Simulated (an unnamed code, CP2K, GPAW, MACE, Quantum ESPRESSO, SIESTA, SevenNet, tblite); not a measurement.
## Running random packing of Li52Si48 (at. %) (94 atoms) with Quantum ESPRESSO

Wanted: Quantum ESPRESSO inputs and outputs for random packing of Li52Si48 (at. %) (94 atoms), checked against a plane-wave reference.

Method: the method is named at each step, in Quantum ESPRESSO 7.5.

### 1. The structure

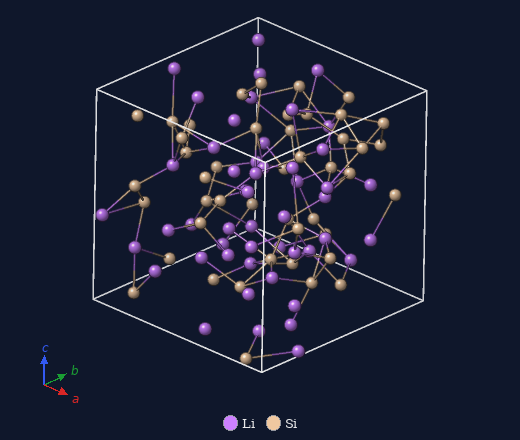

Start, viewed from a free direction; lithium purple, silicon light orange. Bonds to atoms that aren't drawn are left out. Some periodic images of atoms are drawn too.

The cell holds 94 atoms: 49 Li and 45 Si. Its edges and angles: a = 12.109 Å, b = 12.109 Å, c = 12.109 Å, α = 90.0°, β = 90.0°, γ = 90.0°. 94 atoms (49 Li, 45 Si) packed at random in a cube at 1.5 g/cm³ and pushed apart as soft spheres; a start for melting by ab initio MD, not an equilibrated structure. Then every atom was moved at random, 0.05 Å r.m.s. a Cartesian component.

The yardstick, on the same geometry:

```
method                 : Kohn-Sham DFT, PBE, PAW, plane waves (unnamed code); cutoff 420 eV, Γ point, fermi-dirac smearing of 0.05 eV; PAW set soft_2
r.m.s. force component : 0.9755 eV/Å
longest force          : 8.372 eV/Å
pressure               : 2.158 GPa
SCF cycles             : 9
time                   : 21 s on 4 threads of Arm Neoverse V1, shared host
CPU time               : 74 s
```

### 2. PBE, sssp-1.3.0-efficiency, 45/360 Ry

Method: Kohn-Sham DFT, PBE, SSSP efficiency 1.3.0 pseudopotentials, plane waves.

pw.in

```
&control
  calculation = 'scf'
  pseudo_dir = './pseudo'
  outdir = './tmp'
  disk_io = 'none'
  tprnfor = .true.
  tstress = .true.
/
&system
  ibrav = 0
  nat = 94
  ntyp = 2
  ecutwfc = 45
  ecutrho = 360
  nosym = .true.
  occupations = 'smearing'
  smearing = 'fd'
  degauss = 0.003675
/
&electrons
  conv_thr = 4.7e-07
  electron_maxstep = 100
  mixing_beta = 0.2
  mixing_mode = 'local-TF'
  diagonalization = 'david'
/
ATOMIC_SPECIES
Li 6.940 Li.upf
Si 28.085 Si.upf
CELL_PARAMETERS angstrom
12.10910 0.00000 0.00000
0.00000 12.10910 0.00000
0.00000 0.00000 12.10910
ATOMIC_POSITIONS crystal
Li 0.50602 0.84111 0.97862
Li 0.81145 0.58231 0.37229
Li 0.54227 0.28813 0.94192
Li 0.07074 0.72936 0.03728
Li 0.42876 0.21769 0.27234
Li 0.56099 0.40688 0.65577
Li 0.46433 0.96132 0.65571
Li 0.99574 0.23137 0.02001
Li 0.27125 0.19712 0.66543
Li 0.04213 0.56186 0.17803
Li 0.04558 0.00084 0.41685
Li 0.78711 0.20501 0.05212
Li 0.67417 0.88870 0.11731
Li 0.95419 0.24741 0.21607
Li 0.57266 0.09622 0.02462
Li 0.12148 0.12670 0.24519
Li 0.43272 0.80230 0.43667
Li 0.33504 0.27733 0.98377
Li 0.87249 0.49282 0.84891
Li 0.76359 0.30596 0.26336
Li 0.84165 0.07845 0.29011
Li 0.69178 0.70371 0.48802
Li 0.34591 0.09642 0.41573
Li 0.45344 0.56773 0.58944
Li 0.27187 0.86926 0.04492
Li 0.33277 0.58980 0.42928
Li 0.86070 0.53744 0.64748
Li 0.78451 0.40565 0.01272
Li 0.24701 0.71892 0.18764
Li 0.29949 0.06735 0.21426
Li 0.06556 0.93409 0.93850
Li 0.02227 0.99305 0.74000
Li 0.91423 0.75612 0.34175
Li 0.40059 0.41659 0.33329
Li 0.06146 0.41718 0.97734
Li 0.88654 0.29203 0.83505
Li 0.88107 0.04859 0.53908
Li 0.23377 0.75742 0.47511
Li 0.61783 0.18377 0.36238
Li 0.64940 0.53385 0.94733
Li 0.69696 0.98079 0.45196
Li 0.75658 0.06530 0.85030
Li 0.43157 0.52128 0.14206
Li 0.32905 0.38846 0.70366
Li 0.67773 0.23690 0.66576
Li 0.90168 0.29692 0.43515
Li 0.66255 0.64293 0.24038
Li 0.15495 0.79917 0.74116
Li 0.74041 0.39950 0.51460
Si 0.15487 0.30900 0.14162
Si 0.43410 0.53869 0.78088
Si 0.58633 0.69259 0.84917
Si 0.08086 0.22365 0.41350
Si 0.95812 0.45971 0.37168
Si 0.58162 0.85456 0.53817
Si 0.46973 0.28469 0.53535
[... 34 atom lines left out ...]
Si 0.01066 0.97072 0.12458
Si 0.13438 0.11652 0.88102
Si 0.14294 0.32477 0.78448
Si 0.28202 0.45124 0.03735
K_POINTS gamma
```

Started as:

```bash
$ OMP_NUM_THREADS=1 mpirun -np 4 pw.x -in pw.in > output.txt
```

Log:

```text
Program PWSCF
     gamma-point specific algorithms are used
     one sub-group per band group will be used
     scalapack distributed-memory algorithm (size of sub-group:  2*  2 procs)
     Parallelization info
     sticks:   dense  smooth     PW     G-vecs:    dense   smooth      PW
     Min        3750    1875    469               345573   122143   15300
     Max        3752    1878    474               345580   122146   15302
     Sum       15005    7505   1885              1382311   488577   61205
     bravais-lattice index     =            0
     lattice parameter (alat)  =      22.8829  a.u.
     unit-cell volume          =   11982.0795 (a.u.)^3
     number of atoms/cell      =           94
     number of atomic types    =            2
     number of electrons       =       327.00
     number of Kohn-Sham states=          197
     kinetic-energy cutoff     =      45.0000  Ry
     charge density cutoff     =     360.0000  Ry
     scf convergence threshold =      4.7E-07
     mixing beta               =       0.2000
     number of iterations used =            8  local-TF  mixing
     Exchange-correlation= PBE
                           (   1   4   3   4   0   0   0)
     crystal axes: (cart. coord. in units of alat)
               a(1) = (   1.000000   0.000000   0.000000 )
               a(2) = (   0.000000   1.000000   0.000000 )
               a(3) = (   0.000000   0.000000   1.000000 )
     reciprocal axes: (cart. coord. in units 2 pi/alat)
               b(1) = (  1.000000  0.000000  0.000000 )
               b(2) = (  0.000000  1.000000  0.000000 )
               b(3) = (  0.000000  0.000000  1.000000 )
     PseudoPot. # 1 for Li:
     Pseudo is Ultrasoft, Zval =  3.0
     PseudoPot. # 2 for Si:
     Pseudo is Ultrasoft + core correction, Zval =  4.0
     atomic species   valence    mass     pseudopotential
     Li                3.00     6.94000     Li( 1.00)
     Si                4.00    28.08500     Si( 1.00)
     No symmetry found
   Cartesian axes
     number of k points=     1  Fermi-Dirac smearing, width (Ry)=  0.0037
                       cart. coord. in units 2pi/alat
        k(    1) = (   0.0000000   0.0000000   0.0000000), wk =   2.0000000
     Dense  grid:   691156 G-vectors     FFT dimensions: ( 144, 144, 144)
     Smooth grid:   244289 G-vectors     FFT dimensions: ( 100, 100, 100)
     Initial potential from superposition of free atoms
     starting charge     304.8885, renormalised to     327.0000
     Starting wfcs are  425 randomized atomic wfcs
     Self-consistent Calculation
     iteration #  1     ecut=    45.00 Ry     beta= 0.20
     total energy              =   -1225.24554174 Ry
     estimated scf accuracy    <     103.74304931 Ry
     iteration #  2     ecut=    45.00 Ry     beta= 0.20
     total energy              =   -1211.39110418 Ry
     estimated scf accuracy    <      75.72485129 Ry
     iteration #  3     ecut=    45.00 Ry     beta= 0.20
     total energy              =   -1219.79886394 Ry
     estimated scf accuracy    <       2.79196993 Ry
     iteration #  4     ecut=    45.00 Ry     beta= 0.20
     total energy              =   -1220.20535621 Ry
     estimated scf accuracy    <       5.77155396 Ry
     iteration #  5     ecut=    45.00 Ry     beta= 0.20
     total energy              =   -1220.33745234 Ry
     estimated scf accuracy    <       0.96492055 Ry
     iteration #  6     ecut=    45.00 Ry     beta= 0.20
     total energy              =   -1220.23764053 Ry
     estimated scf accuracy    <       0.39201601 Ry
[...]
total energy              =   -1220.30559362 Ry
[...]
iteration # 17     ecut=    45.00 Ry     beta= 0.20
     total energy              =   -1220.30559315 Ry
     estimated scf accuracy    <       0.00000372 Ry
     iteration # 18     ecut=    45.00 Ry     beta= 0.20
     total energy              =   -1220.30559327 Ry
     estimated scf accuracy    <       0.00000257 Ry
     iteration # 19     ecut=    45.00 Ry     beta= 0.20
     End of self-consistent calculation
          k = 0.0000 0.0000 0.0000 ( 30603 PWs)   bands (ev):
   -43.8157 -43.7145 -43.5852 -43.3908 -43.3208 -43.3125 -43.3083 -43.2717
   -43.2570 -43.1796 -43.1477 -43.0245 -43.0135 -42.9712 -42.9690 -42.9207
   -42.8667 -42.8630 -42.7766 -42.7715 -42.7210 -42.7008 -42.6950 -42.6788
   -42.6154 -42.5695 -42.5553 -42.5054 -42.4953 -42.4664 -42.4392 -42.4286
   -42.3361 -42.3185 -42.2708 -42.2050 -42.1952 -42.1361 -42.1290 -42.1156
   -42.0962 -42.0809 -42.0790 -42.0691 -42.0406 -42.0276 -41.9714 -41.7076
[...]
4.0783   4.1235   4.1697   4.2070   4.2651   4.3663   4.3947   4.4304
     4.4926   4.5546   4.5845   4.6285   4.6657   4.7161   4.7740   4.8321
     4.8378   4.9173   4.9609   5.0144   5.0348   5.1462   5.1709   5.2713
     5.2990   5.3279   5.4070   5.4195   5.5496
     the Fermi energy is     3.8257 ev
!    total energy              =   -1220.30559348 Ry
     estimated scf accuracy    <       0.00000018 Ry
     smearing contrib. (-TS)   =      -0.02360966 Ry
     internal energy E=F+TS    =   -1220.28198383 Ry
     The total energy is F=E-TS. E is the sum of the following terms:
     one-electron contribution =    -419.43699746 Ry
     hartree contribution      =     234.15190782 Ry
     xc contribution           =    -441.11945881 Ry
     ewald contribution        =    -593.87743537 Ry
     convergence has been achieved in  19 iterations
     Forces acting on atoms (cartesian axes, Ry/au):
     atom    1 type  1   force =    -0.02451324    0.00906118   -0.02454452
     atom    2 type  1   force =    -0.00276018    0.00609238    0.01889061
     atom    3 type  1   force =     0.00134961    0.01072703   -0.02493168
     atom    4 type  1   force =    -0.02271772    0.00321233   -0.02322577
     atom    5 type  1   force =     0.00234095    0.00211500   -0.01258463
     atom    6 type  1   force =    -0.00496262    0.01793980    0.02226340
[...]
atom   92 type  2   force =     0.05384782    0.02448506   -0.02587021
     atom   93 type  2   force =    -0.02936125   -0.03814579    0.09984549
     atom   94 type  2   force =    -0.06848744    0.00778944    0.00885835
     Total force =     0.639457     Total SCF correction =     0.000501
     Computing stress (Cartesian axis) and pressure
          total   stress  (Ry/bohr**3)                   (kbar)     P=       21.60
   0.00009596   0.00005962  -0.00001697           14.12        8.77       -2.50
   0.00005962   0.00018015  -0.00001462            8.77       26.50       -2.15
  -0.00001697  -0.00001462   0.00016440           -2.50       -2.15       24.18
     Message from routine punch:
     Nothing written, as per user request (disk_io='none')
```

Banners, paths, timers and routine set-up lines are dropped from the logs unmarked, and long logs keep their key lines alone; longer cuts are marked.

Against the reference:

| Item | Value |
| --- | --- |
| r.m.s. force component | 0.979 eV/Å |
| r.m.s. difference of force components | 3.859 meV/Å |
| longest difference of force vectors | 39.09 meV/Å |
| force difference over r.m.s. force | 0.3956 % |
| slope of forces against the reference's | 1.004 |
| correlation of force components | 1 |
| pressure | 2.16 GPa |
| pressure difference | 0.0022 GPa |

Length of the force difference by element (eV/Å):

```tsv
element	atoms	mean	most
Li	49	0.0016	0.0037
Si	45	0.0063	0.039
```

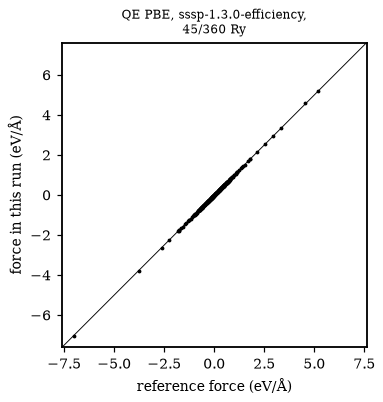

Force components against those of the reference; the line marks equality.

The surroundings of Li26, picked at random, nearest first, numbered as they follow in the input and with coordinates relative to it.

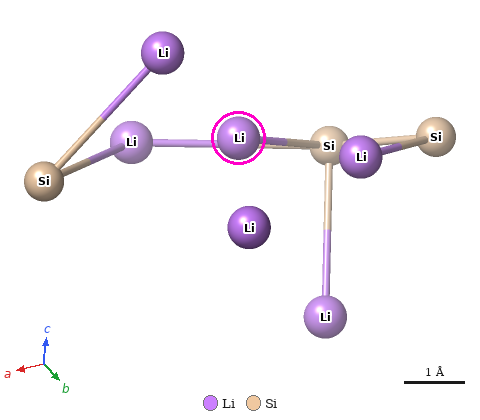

The atoms of the table, within 3.5 Å (arrows a, b, c point along x, y, z); some may hide others; the central atom is ringed.

```tsv
atom	x	y	z	distance (Å)	Fx	Fy	Fz (eV/Å)
Li26	0.00	0.00	0.00	0.00	-0.21	-0.20	-0.36
Li38	-1.20	2.03	0.55	2.42	-0.17	0.55	0.48
Li24	1.46	-0.27	1.94	2.44	0.65	0.53	-0.27
Li34	0.82	-2.10	-1.16	2.53	-0.03	-0.37	0.32
Si73	-2.19	-0.64	-1.12	2.54	0.62	-0.55	0.40
Li17	1.21	2.57	0.09	2.85	-0.99	-0.11	0.76
Si72	-3.19	1.13	-0.10	3.38	-0.84	-0.42	0.62
Li29	-1.04	1.56	-2.93	3.48	0.28	-0.44	0.83
Si67	3.47	-0.46	-0.25	3.51	-1.65	-1.18	0.67
```

Forces lie 0.40 % from the reference's.

### 3. PBE, gbrv-1.5, 40/200 Ry

Method: Kohn-Sham DFT, PBE, GBRV 1.5 ultrasoft pseudopotentials, plane waves.

The pseudopotential files are exchanged too: ./pseudo now holds the set gbrv-pbe-1.5.

pw.in: that of step 2 with these lines changed.

```diff
@@ -12,4 +12,4 @@
   ntyp = 2
-  ecutwfc = 45
-  ecutrho = 360
+  ecutwfc = 40
+  ecutrho = 200
   nosym = .true.
```

Log:

```text
[banner, memory and clock lines left out]
Program PWSCF
     gamma-point specific algorithms are used
     one sub-group per band group will be used
     bravais-lattice index     =            0
[... lines left out ...]
     total energy              =   -1143.24293019 Ry
[... lines left out ...]
     total energy              =   -1129.37550049 Ry
[... lines left out ...]
     total energy              =   -1137.84142513 Ry
[... lines left out ...]
     c_bands:  1 eigenvalues not converged
[... lines left out ...]
     total energy              =   -1138.25319806 Ry
[... lines left out ...]
     total energy              =   -1138.25319819 Ry
[... lines left out ...]
     the Fermi energy is     3.8215 ev
!    total energy              =   -1138.25319835 Ry
     estimated scf accuracy    <       0.00000040 Ry
     smearing contrib. (-TS)   =      -0.02360115 Ry
     internal energy E=F+TS    =   -1138.22959720 Ry
     The total energy is F=E-TS. E is the sum of the following terms:
     one-electron contribution =    -420.56505622 Ry
     hartree contribution      =     234.49398386 Ry
     xc contribution           =    -358.28108947 Ry
     ewald contribution        =    -593.87743537 Ry
     convergence has been achieved in  18 iterations
     Forces acting on atoms (cartesian axes, Ry/au):
     atom    1 type  1   force =    -0.02444708    0.00906392   -0.02453830
     atom    2 type  1   force =    -0.00274461    0.00605462    0.01886480
     atom    3 type  1   force =     0.00135684    0.01071892   -0.02488392
[...]
atom   93 type  2   force =    -0.02934970   -0.03787054    0.09929684
     atom   94 type  2   force =    -0.06839358    0.00776692    0.00884734
     Total force =     0.636356     Total SCF correction =     0.001018
     Computing stress (Cartesian axis) and pressure
          total   stress  (Ry/bohr**3)                   (kbar)     P=       21.43
   0.00009521   0.00005976  -0.00001673           14.01        8.79       -2.46
   0.00005976   0.00017887  -0.00001462            8.79       26.31       -2.15
  -0.00001673  -0.00001462   0.00016302           -2.46       -2.15       23.98
     Message from routine punch:
     Nothing written, as per user request (disk_io='none')
```

Numbers from this run, and their distance from the reference:

| Property | Result |
| --- | --- |
| r.m.s. force component | 0.9743 eV/Å |
| r.m.s. difference of force components | 3.249 meV/Å |
| longest difference of force vectors | 13.88 meV/Å |
| force difference over r.m.s. force | 0.3331 % |
| slope of forces against the reference's | 0.9988 |
| correlation of force components | 1 |
| pressure | 2.143 GPa |
| pressure difference | -0.0145 GPa |

Against the first run (0.40 %), the force difference from the reference is 0.33 %.

### 4. Side by side

Differences are against the plane-wave reference, forces as r.m.s. over components; share is that over the reference's r.m.s. force, slope the least-squares factor from reference forces to these. Total energies of different programs have different zeros and aren't compared.

```tsv
run	Δ force, r.m.s. (meV/Å)	share (%)	slope	Δ pressure (GPa)	cores	CPU time	memory (GiB)
reference	-	-	-	-	4	74 s	1.7
QE PBE, sssp-1.3.0-efficiency, 45/360 Ry	3.86	0.396	1.004	0.0022	4	-	-
QE PBE, gbrv-1.5, 40/200 Ry	3.25	0.333	0.999	-0.0145	4	-	-
```

CPU time is summed over cores on a shared host, where runs went side by side, so it is rough.

### 5. Outcome

```
nearest in forces : QE PBE, gbrv-1.5, 40/200 Ry, 0.33 %
```

PBE on plane waves or a grid with other potentials, cutoffs or grids differs from the reference by 0.33 % (QE PBE, gbrv-1.5, 40/200 Ry) to 0.40 % (QE PBE, sssp-1.3.0-efficiency, 45/360 Ry) of the r.m.s. force; this holds the reference's own error, so differences of a few per cent don't tell which side is nearer the exact PBE result (QE's 45 Ry are 612 eV, against the reference's 420 eV). The electron count is odd in these runs, and they have no spin polarisation, so the unpaired electron is spread evenly over both spins. The reference's pressure of 2.2 GPa belongs to a cell and atoms that aren't relaxed at this level. The electron count is odd and the run has no spin polarisation, so levels at the top are partly filled by construction. The electronic-structure runs sample only Γ, in a cell whose shortest periodic width is 12 Å, which is coarse for a cell with partly filled levels.

[Also dropped from logs without a mark: logging warnings of Python, and SIESTA's first energy breakdown and zero terms.]

[Logs are printed without paths, hosts, clocks, repeated set-up lines and the standing remarks that a program may print on its own settings, such as how far it seeks lower states.]

[Hosts, paths, dates, database ids (printed as entryN), source tags and the programs' standing remarks are cut or masked in the printed files.]
